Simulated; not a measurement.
## Nudged elastic band, with input and output: GeH₅SO₂F

GeH₅SO₂F, computed with RKS PBE0/def2-SVP.

It belongs to a series of runs on one base structure; here: band between the two ends. Figures and captions count atoms from 1; the log counts them from 0 in places.

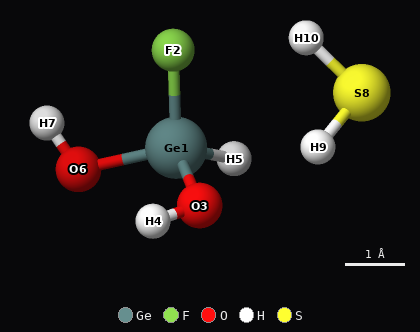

Figure 1. The structure as given in the input (ball-and-stick view, seen at a tilt; atoms are numbered from 1 in the order of the input). Sticks mark near contacts. Bond lengths as drawn: F–Ge 1.74 Å, Ge–H 1.52 Å, Ge–O 1.76 Å, H–O 0.96 to 0.97 Å and H–S 1.35 Å.

Input file
```yaml
crystal:
  periodic: [false, false, false]
  atoms:
    - { symbol: Ge, position_ang: [-0.113703, -0.129728, -0.070092] }
    - { symbol: F, position_ang: [-0.343805, -0.249986, 1.653892] }
    - { symbol: O, position_ang: [1.609291, -0.195424, -0.422617] }
    - { symbol: H, position_ang: [1.89517, -1.108583, -0.55326] }
    - { symbol: H, position_ang: [-0.751622, 1.140981, -0.597995] }
    - { symbol: O, position_ang: [-0.802166, -1.628754, -0.689541] }
    - { symbol: H, position_ang: [-1.333509, -2.08782, -0.028563] }
    - { symbol: S, position_ang: [1.618273, 2.55835, 1.55082] }
    - { symbol: H, position_ang: [2.314713, 1.615265, 0.876953] }
    - { symbol: H, position_ang: [1.123057, 1.640498, 2.408203] }
basis:
  gaussian: { orbitals: def2-SVP }
hamiltonian:
  xc: pbe0
neb:
  order_check: false
  images: 7
  f_tol: 0.03
  max_iterations: 60
  final_atoms:
    - { symbol: Ge, position_ang: [0.428752, 0.31956708, -0.46507297] }
    - { symbol: F, position_ang: [-0.94993116, 0.19034033, 2.51006859] }
    - { symbol: O, position_ang: [1.61456665, -0.13790588, -1.68063765] }
    - { symbol: H, position_ang: [1.97993958, -1.01211175, -1.49823858] }
    - { symbol: H, position_ang: [-0.68326494, 1.13946752, -1.11913369] }
    - { symbol: O, position_ang: [-0.03764613, -1.18783426, 0.30937082] }
    - { symbol: H, position_ang: [-0.4891998, -1.01453431, 1.15354991] }
    - { symbol: S, position_ang: [1.32577031, 1.68032626, 1.10735047] }
    - { symbol: H, position_ang: [2.26982637, 0.7850637, 1.47582744] }
    - { symbol: H, position_ang: [-0.24311388, 0.79242031, 2.33471566] }
  initial_path:
    images:
      - { positions_ang: [[-0.113703, -0.129728, -0.070092], [-0.343805, -0.249986, 1.653892], [1.609291, -0.195424, -0.422617], [1.89517, -1.108583, -0.55326], [-0.751622, 1.140981, -0.597995], [-0.802166, -1.628754, -0.689541], [-1.333509, -2.08782, -0.028563], [1.618273, 2.55835, 1.55082], [2.314713, 1.615265, 0.876953], [1.123057, 1.640498, 2.408203]] }
      - { positions_ang: [[-0.08355415, -0.09905947, -0.05404207], [-0.26503803, -0.17897571, 1.74626367], [1.62848666, -0.15233385, -0.458387], [1.92182989, -1.07596245, -0.57933203], [-0.74131536, 1.16793856, -0.58857452], [-0.80671694, -1.5868041, -0.66229969], [-1.32257099, -2.04331657, 0.02681604], [1.54758166, 2.42434906, 1.35829313], [2.3353601, 1.61163335, 1.05518401], [1.00163616, 1.48733019, 2.28387847]] }
      - { positions_ang: [[-0.05340529, -0.06839094, -0.03799214], [-0.18627105, -0.10796542, 1.83863533], [1.64768231, -0.1092437, -0.494157], [1.94848978, -1.04334191, -0.60540406], [-0.73100872, 1.19489612, -0.57915404], [-0.81126788, -1.5448542, -0.63505839], [-1.31163298, -1.99881315, 0.08219509], [1.47689031, 2.29034813, 1.16576625], [2.35600721, 1.60800169, 1.23341502], [0.88021531, 1.33416238, 2.15955394]] }
      - { positions_ang: [[-0.02325644, -0.03772241, -0.02194221], [-0.10750408, -0.03695513, 1.931007], [1.66687797, -0.06615355, -0.529927], [1.97514966, -1.01072136, -0.63147609], [-0.72070208, 1.22185368, -0.56973356], [-0.81581882, -1.5029043, -0.60781708], [-1.30069497, -1.95430972, 0.13757413], [1.40619897, 2.15634719, 0.97323938], [2.37665431, 1.60437004, 1.41164603], [0.75879447, 1.18099457, 2.03522941]] }
      - { positions_ang: [[0.00689242, -0.00705388, -0.00589228], [-0.0287371, 0.03405516, 2.02337866], [1.68607363, -0.0230634, -0.565697], [2.00180955, -0.97810082, -0.65754812], [-0.71039544, 1.24881124, -0.56031308], [-0.82036976, -1.4609544, -0.58057577], [-1.28975696, -1.9098063, 0.19295318], [1.33550762, 2.02234625, 0.7807125], [2.39730142, 1.60073838, 1.58987704], [0.63737362, 1.02782676, 1.91090488]] }
      - { positions_ang: [[0.11235731, 0.07460136, -0.12068746], [-0.25903562, 0.07312645, 2.14505115], [1.66819688, -0.05177402, -0.84443216], [1.99634206, -0.98660355, -0.86772074], [-0.70361281, 1.22147531, -0.70001824], [-0.62468885, -1.39267436, -0.35808913], [-1.08961767, -1.6859883, 0.43310236], [1.3330733, 1.93684125, 0.86237199], [2.36543266, 1.39681971, 1.56136464], [0.41725175, 0.96897515, 2.01685757]] }
      - { positions_ang: [[0.21782221, 0.1562566, -0.23548263], [-0.48933413, 0.11219775, 2.26672363], [1.65032014, -0.08048464, -1.12316732], [1.99087457, -0.99510628, -1.07789335], [-0.69683019, 1.19413938, -0.83972339], [-0.42900795, -1.32439433, -0.13560248], [-0.88947838, -1.4621703, 0.67325155], [1.33063897, 1.85133625, 0.94403149], [2.33356389, 1.19290104, 1.53285224], [0.19712987, 0.91012354, 2.12281027]] }
      - { positions_ang: [[0.3232871, 0.23791184, -0.3502778], [-0.71963265, 0.15126904, 2.38839611], [1.63244339, -0.10919526, -1.40190249], [1.98540707, -1.00360902, -1.28806596], [-0.69004757, 1.16680345, -0.97942854], [-0.23332704, -1.2561143, 0.08688417], [-0.68933909, -1.23835231, 0.91340073], [1.32820464, 1.76583125, 1.02569098], [2.30169513, 0.98898237, 1.50433984], [-0.022992, 0.85127192, 2.22876296]] }
      - { positions_ang: [[0.428752, 0.31956708, -0.46507297], [-0.94993116, 0.19034033, 2.51006859], [1.61456665, -0.13790588, -1.68063765], [1.97993958, -1.01211175, -1.49823858], [-0.68326494, 1.13946752, -1.11913369], [-0.03764613, -1.18783426, 0.30937082], [-0.4891998, -1.01453431, 1.15354991], [1.32577031, 1.68032626, 1.10735047], [2.26982637, 0.7850637, 1.47582744], [-0.24311388, 0.79242031, 2.33471566]] }
```

Run as:
```bash
dft run input.yaml --threads 4 --pin off --max-ram 5120MiB --backend cpu --events-out ev --progress --plain --runs-dir out
```

The program's output
```
Engine: dft, aarch64-unknown-linux-gnu
Functional definition: PBE0
  parameter a = 0.25
  parameter kappa = 0.804
  parameter beta = 0.06672455060314922
  exchange = (1 - a)*pbe_x(kappa = kappa, mu = beta*pi^2/3) + a*exact_x
  correlation = pbe_c(beta = beta)
1207 factors; integrals over basis functions are off by at most 3.3e-4 eV
mean field evaluation 1: about -74206.4953 eV, gradient 7.0e1 eV
mean field evaluation 2: about -74194.3760 eV, gradient 1.1e2 eV
mean field evaluation 4: about -74214.5210 eV, gradient 4.2e0 eV
mean field evaluation 8: about -74214.5684 eV, gradient 2.9e-2 eV
mean field -74214.56842914 eV, -2727.3350853298 hartree, gradient 5.6e-5 eV, S^2 0.000000; 0 other end points of the search recorded, 0 dependent functions left out
the calculation of the forces begins
reference -74214.56845405 eV, -2727.3350862453 hartree; 39, 39 occupied and 78, 78 virtual orbitals, 1207 factors
1207 factors; integrals over basis functions are off by at most 1.3e-3 eV
mean field evaluation 16: about -74206.2294 eV, gradient 7.0e1 eV
mean field -74214.54799045 eV, -2727.3343342218 hartree, gradient 2.0e-5 eV, S^2 0.000000; 0 other end points of the search recorded, 0 dependent functions left out
[... from here on the field's lines of each further geometry are left out, up to the last ...]
NEB iter   1: max|band force component| = 1.033e1 eV/Å  barrier→ = 2.7893 eV  barrier← = 2.7688 eV  Δτ_max = 0.2000 Å  (241 SCF iters)
NEB iter   2: max|band force component| = 3.648e0 eV/Å  barrier→ = 1.5533 eV  barrier← = 1.5329 eV  Δτ_max = 0.2000 Å  (225 SCF iters)
NEB iter   3: max|band force component| = 1.260e0 eV/Å  barrier→ = 1.1457 eV  barrier← = 1.1253 eV  Δτ_max = 0.2000 Å  (211 SCF iters)
NEB iter   4: max|band force component| = 9.140e-1 eV/Å  barrier→ = 1.1339 eV  barrier← = 1.1135 eV  Δτ_max = 0.1594 Å  (204 SCF iters)
NEB iter   5: max|band force component| = 1.244e0 eV/Å  barrier→ = 1.1113 eV  barrier← = 1.0908 eV  Δτ_max = 0.0818 Å  (207 SCF iters)
NEB iter   6: max|band force component| = 5.773e-1 eV/Å  barrier→ = 1.0644 eV  barrier← = 1.0439 eV  Δτ_max = 0.0988 Å  (205 SCF iters)
NEB iter   7: max|band force component| = 2.898e-1 eV/Å  barrier→ = 1.0484 eV  barrier← = 1.0279 eV  CI = image 4  Δτ_max = 0.1115 Å  (207 SCF iters)
NEB iter   8: max|band force component| = 2.510e-1 eV/Å  barrier→ = 1.0642 eV  barrier← = 1.0438 eV  CI = image 4  Δτ_max = 0.0488 Å  (207 SCF iters)
NEB iter   9: max|band force component| = 1.212e-1 eV/Å  barrier→ = 1.0601 eV  barrier← = 1.0396 eV  CI = image 4  Δτ_max = 0.0893 Å  (207 SCF iters)
NEB iter  10: max|band force component| = 2.676e-1 eV/Å  barrier→ = 1.0576 eV  barrier← = 1.0371 eV  CI = image 4  Δτ_max = 0.0452 Å  (204 SCF iters)
NEB iter  11: max|band force component| = 1.209e-1 eV/Å  barrier→ = 1.0572 eV  barrier← = 1.0367 eV  CI = image 4  Δτ_max = 0.0172 Å  (212 SCF iters)
NEB iter  12: max|band force component| = 2.720e-2 eV/Å  barrier→ = 1.0570 eV  barrier← = 1.0365 eV  CI = image 4  Δτ_max = 0.0097 Å  (202 SCF iters)
the calculation of the forces begins
reference -74214.50233629 eV, -2727.3326564624 hartree; 39, 39 occupied and 78, 78 virtual orbitals, 1209 factors
1209 factors; integrals over basis functions are off by at most 8.0e-4 eV
mean field evaluation 800: about -74213.5117 eV, gradient 6.0e-2 eV
mean field -74213.51167208 eV, -2727.2962502239 hartree, gradient 2.5e-5 eV, S^2 0.000000; 1 other end points of the search recorded, 0 dependent functions left out
the calculation of the forces begins
reference -74213.51169570 eV, -2727.2962510921 hartree; 39, 39 occupied and 78, 78 virtual orbitals, 1209 factors
NEB iter  13: max|band force component| = 2.614e-2 eV/Å  barrier→ = 1.0568 eV  barrier← = 1.0363 eV  CI = image 4  Δτ_max = 0.0000 Å  (218 SCF iters)
```

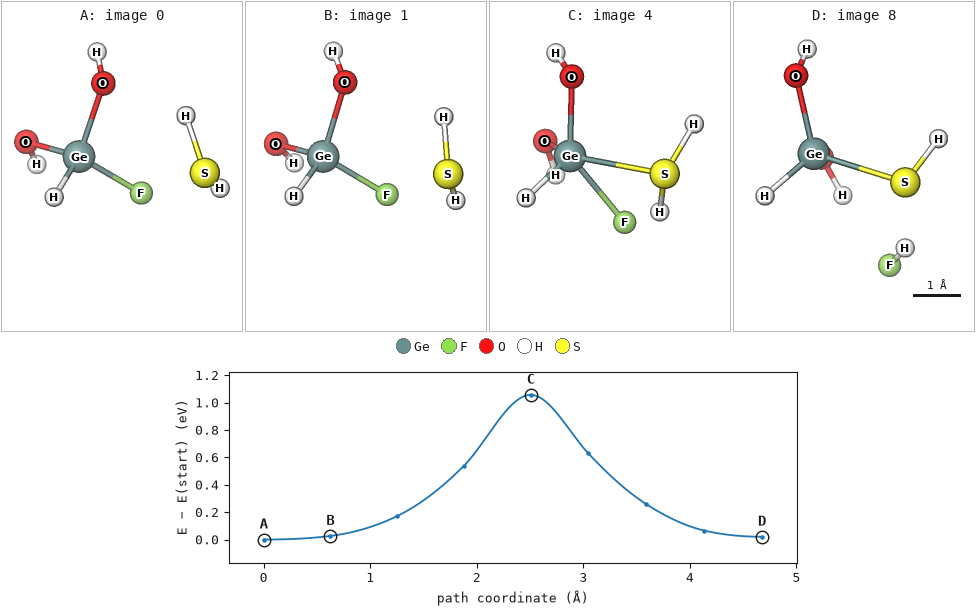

Figure 2. Images of the last band (counted from 0; ball-and-stick, seen at a tilt) above the energy along the path; the line is a cubic interpolation that uses the forces. The highest image is number 4, 1.057 eV above the start and 1.036 eV above the end (the climbing image); the end lies 0.020 eV above the start. The path is 4.68 Å long. The band converged in 13 iterations.

```
Total energy: -74213.51169570 eV, -2727.2962510921 hartree
Atom 0 at     0.216231     0.212667    -0.097870 Å, force     0.005488    -0.018344     0.003146 eV/Å
Atom 1 at    -0.580182     0.252106     1.776096 Å, force    -0.012428     0.001457    -0.001916 eV/Å
Atom 2 at     1.756943    -0.077897    -0.930839 Å, force    -0.003132     0.012598    -0.005808 eV/Å
Atom 3 at     1.776394    -1.014615    -1.170452 Å, force     0.006048    -0.013440    -0.006779 eV/Å
Atom 4 at    -0.766561     1.146330    -0.798719 Å, force    -0.000605     0.003627     0.001684 eV/Å
Atom 5 at    -0.282880    -1.494150    -0.095447 Å, force     0.013621     0.018010    -0.008129 eV/Å
Atom 6 at    -0.928885    -1.674737     0.596337 Å, force    -0.010745    -0.008531     0.012314 eV/Å
Atom 7 at     1.360874     1.956129     1.287155 Å, force    -0.004673     0.004844     0.000020 eV/Å
Atom 8 at     2.403632     1.143866     1.565219 Å, force     0.004993    -0.005966     0.000043 eV/Å
Atom 9 at     0.260134     1.105098     1.996321 Å, force     0.001432     0.005745     0.005423 eV/Å
Dipole moment:    -0.035522    -0.101149     0.181316 e Å
this run last wrote the band of iteration 13 to [file]; this run last wrote the band within `neb.f_tol` of iteration 12 to [file]
```

The last band as extended XYZ (Å, eV, eV/Å)
```
10
Properties=species:S:1:pos:R:3:forces:R:3 image=0 energy=-74214.56843
Ge   -0.1137   -0.1297   -0.0701    0.0085  -0.0001  -0.0139
F    -0.3438   -0.2500    1.6539    0.0000   0.0017   0.0081
O     1.6093   -0.1954   -0.4226   -0.0183  -0.0195  -0.0031
H     1.8952   -1.1086   -0.5533    0.0104   0.0137   0.0021
H    -0.7516    1.1410   -0.5980    0.0010   0.0025   0.0028
O    -0.8022   -1.6288   -0.6895    0.0015   0.0022   0.0065
H    -1.3335   -2.0878   -0.0286   -0.0021  -0.0001  -0.0036
S     1.6183    2.5583    1.5508    0.0026  -0.0147  -0.0033
H     2.3147    1.6153    0.8770   -0.0056   0.0101   0.0074
H     1.1231    1.6405    2.4082    0.0020   0.0042  -0.0031
10
Properties=species:S:1:pos:R:3:forces:R:3 image=1 energy=-74214.54212
Ge   -0.0894   -0.0860   -0.1178   -0.0137  -0.0180  -0.0014
F    -0.2821   -0.1227    1.6192    0.0141  -0.0205  -0.0012
O     1.6154   -0.1871   -0.5396   -0.0035  -0.0092   0.0195
H     1.8376   -1.0932   -0.7894    0.0106  -0.0098   0.0334
H    -0.7699    1.1413   -0.6950    0.0049  -0.0021   0.0116
O    -0.8039   -1.6274   -0.5898   -0.0227   0.0073  -0.0198
H    -1.1763   -2.0749    0.1799   -0.0205  -0.0257  -0.0382
S     1.6150    2.4799    1.5476    0.0044   0.0320   0.0188
H     2.4027    1.4472    1.1779   -0.0022   0.0246  -0.0391
H     0.8666    1.6780    2.3348    0.0288   0.0214   0.0165
10
Properties=species:S:1:pos:R:3:forces:R:3 image=2 energy=-74214.39754
Ge   -0.0347   -0.0103   -0.1344   -0.0734  -0.0710  -0.0130
F    -0.3591   -0.0046    1.5982    0.0937  -0.0739  -0.0309
O     1.6482   -0.1329   -0.6413   -0.0203  -0.0260   0.0915
H     1.7910   -1.0355   -0.9590    0.0266  -0.0130   0.0823
H    -0.7832    1.1459   -0.7748   -0.0068  -0.0107   0.0076
O    -0.6545   -1.6358   -0.4388   -0.1254  -0.0151  -0.1073
H    -1.0520   -1.9412    0.3873   -0.0473  -0.1167  -0.1030
S     1.5493    2.3030    1.4544    0.0617   0.1237   0.0611
H     2.4236    1.2741    1.4216    0.0006   0.0674  -0.0605
H     0.6871    1.5920    2.2147    0.0905   0.1353   0.0722
10
Properties=species:S:1:pos:R:3:forces:R:3 image=3 energy=-74214.03182
Ge    0.0688    0.0928   -0.1010   -0.2005  -0.1728   0.0026
F    -0.5155    0.1077    1.6189    0.0706  -0.1991  -0.2211
O     1.7019   -0.0887   -0.7731   -0.0638   0.0103   0.1969
H     1.7686   -1.0067   -1.0771    0.0073   0.0288   0.1166
H    -0.7646    1.1541   -0.8042   -0.0032   0.0049  -0.0128
O    -0.4408   -1.5952   -0.2556   -0.1895  -0.1230  -0.2026
H    -0.9749   -1.7804    0.5275   -0.0346  -0.1698  -0.0997
S     1.4367    2.1044    1.3646    0.0846   0.1983   0.1127
H     2.4075    1.1797    1.5331   -0.0112   0.0539  -0.0269
H     0.5280    1.3869    2.0947    0.3403   0.3685   0.1342
10
Properties=species:S:1:pos:R:3:forces:R:3 image=4 energy=-74213.51167
Ge    0.2162    0.2127   -0.0979    0.0055  -0.0183   0.0031
F    -0.5802    0.2521    1.7761   -0.0124   0.0015  -0.0019
O     1.7569   -0.0779   -0.9308   -0.0031   0.0126  -0.0058
H     1.7764   -1.0146   -1.1705    0.0060  -0.0134  -0.0068
H    -0.7666    1.1463   -0.7987   -0.0006   0.0036   0.0017
O    -0.2829   -1.4942   -0.0954    0.0136   0.0180  -0.0081
H    -0.9289   -1.6747    0.5963   -0.0107  -0.0085   0.0123
S     1.3609    1.9561    1.2872   -0.0047   0.0048   0.0000
H     2.4036    1.1439    1.5652    0.0050  -0.0060   0.0000
H     0.2601    1.1051    1.9963    0.0014   0.0057   0.0054
10
Properties=species:S:1:pos:R:3:forces:R:3 image=5 energy=-74213.93917
Ge    0.3339    0.2817   -0.1741    0.2052   0.1266  -0.1157
F    -0.6929    0.3003    2.0213   -0.2361   0.0945   0.3536
O     1.7832   -0.0875   -1.1058    0.0795  -0.0260  -0.2650
H     1.7770   -1.0399   -1.2637    0.0371  -0.0585  -0.1211
H    -0.7771    1.1261   -0.8051    0.0353  -0.0153  -0.0529
O    -0.1770   -1.4113    0.0167    0.1655   0.1202   0.1625
H    -0.8864   -1.5760    0.6479    0.0535   0.1762   0.0619
S     1.3680    1.8834    1.1851   -0.0005  -0.1255  -0.1440
H     2.4483    1.1318    1.4837    0.0458  -0.0533  -0.0760
H     0.0387    0.9463    2.1217   -0.3854  -0.2391   0.1966
10
Properties=species:S:1:pos:R:3:forces:R:3 image=6 energy=-74214.30976
Ge    0.4042    0.3112   -0.2685    0.0898   0.0153  -0.0925
F    -0.8734    0.2972    2.2185   -0.2173  -0.0039   0.1698
O     1.7693   -0.0781   -1.3100    0.0100  -0.0109  -0.1839
H     1.7943   -1.0404   -1.3931    0.0428  -0.0081  -0.1011
H    -0.7600    1.1077   -0.8657    0.0494  -0.0042  -0.0799
O    -0.0622   -1.3428    0.1500    0.0952   0.0772   0.1184
H    -0.7878   -1.4070    0.7828    0.0827   0.1639   0.1120
S     1.3508    1.7938    1.1737   -0.0263  -0.0719   0.0094
H     2.4719    1.0755    1.3974    0.0082  -0.0720  -0.0565
H    -0.0913    0.8378    2.2426   -0.1345  -0.0854   0.1044
10
Properties=species:S:1:pos:R:3:forces:R:3 image=7 energy=-74214.50231
Ge    0.4382    0.3231   -0.3661    0.0351   0.0126  -0.0508
F    -0.9925    0.2408    2.3650   -0.0579  -0.0235   0.0515
O     1.7356   -0.0869   -1.4839   -0.0319  -0.0155  -0.0549
H     1.8375   -1.0475   -1.4980    0.0348   0.0071  -0.0417
H    -0.7148    1.1093   -0.9947    0.0259   0.0073  -0.0462
O    -0.0229   -1.2603    0.2547    0.0110   0.0440   0.0486
H    -0.6301   -1.1805    1.0056    0.0591   0.0644   0.0720
S     1.3242    1.7248    1.1675   -0.0070  -0.0190  -0.0006
H     2.4369    0.9826    1.3602   -0.0195  -0.0447  -0.0014
H    -0.1965    0.7494    2.3175   -0.0495  -0.0327   0.0235
10
Properties=species:S:1:pos:R:3:forces:R:3 image=8 energy=-74214.54799
Ge    0.4288    0.3196   -0.4651   -0.0099   0.0080   0.0177
F    -0.9499    0.1903    2.5101   -0.0120  -0.0115   0.0020
O     1.6146   -0.1379   -1.6806   -0.0082   0.0035   0.0067
H     1.9799   -1.0121   -1.4982    0.0068  -0.0076  -0.0026
H    -0.6833    1.1395   -1.1191    0.0022   0.0026  -0.0099
O    -0.0376   -1.1878    0.3094    0.0052  -0.0138  -0.0076
H    -0.4892   -1.0145    1.1536    0.0022   0.0092   0.0008
S     1.3258    1.6803    1.1074    0.0011   0.0016  -0.0005
H     2.2698    0.7851    1.4758    0.0000  -0.0018  -0.0035
H    -0.2431    0.7924    2.3347    0.0125   0.0099  -0.0031
```

Summary

- outcome: converged
- highest image above the start: 1.057 eV
- highest image above the end: 1.036 eV
- hardware: 4 threads of Arm Neoverse V1, 24 GiB of memory available, shared host
- wall time: 3.2 min (CPU time 12 min)
- peak memory: 0.31 GiB

Notes

Whether the highest image is a saddle point, and of what order, was not checked.
